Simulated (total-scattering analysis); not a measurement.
# Thermal motion in fcc Al

500 atoms of fcc Al were heated step by step at zero pressure. The method: classical molecular dynamics, ADP Al-Cu potential (Apostol and Mishin, Phys. Rev. B 83, 054116 (2011)). On the left stands the X-ray G(r) at three temperatures, each an average over 5.2 ps, on the right the mean square displacement along one direction.

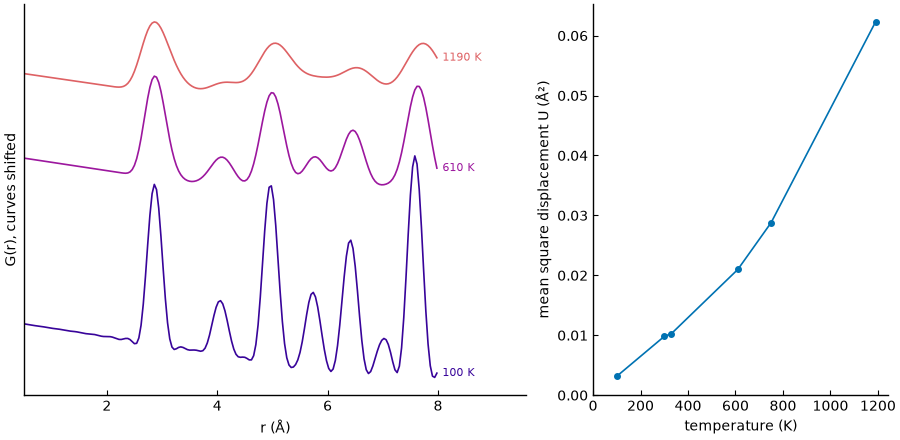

The peaks of G(r) are the distances between atoms; small ripples between them can come from the limited range of Q. Heating makes them wider and lower, since every atom swings further: U of Al grows from 0.0098 Å² at 300 K to 0.062 Å² at 1190 K. Over that range T rises 4.0-fold and U 6.3-fold, more than in proportion, since the vibrations aren't quite harmonic. The motion is classical, so U goes to zero with the temperature; real atoms keep their zero-point motion. None of the runs shown melted in its few picoseconds. A small perfect crystal without a surface can be heated well beyond its melting point before it melts.

Values given without a source come from calculations.

Run time: 3.5 min on 1 thread of Intel Xeon Platinum 8259CL at 2.50GHz (Skylake/Cascade Lake), shared host (LAMMPS, dynamics of 58001 steps in all, Al, 500 atoms).
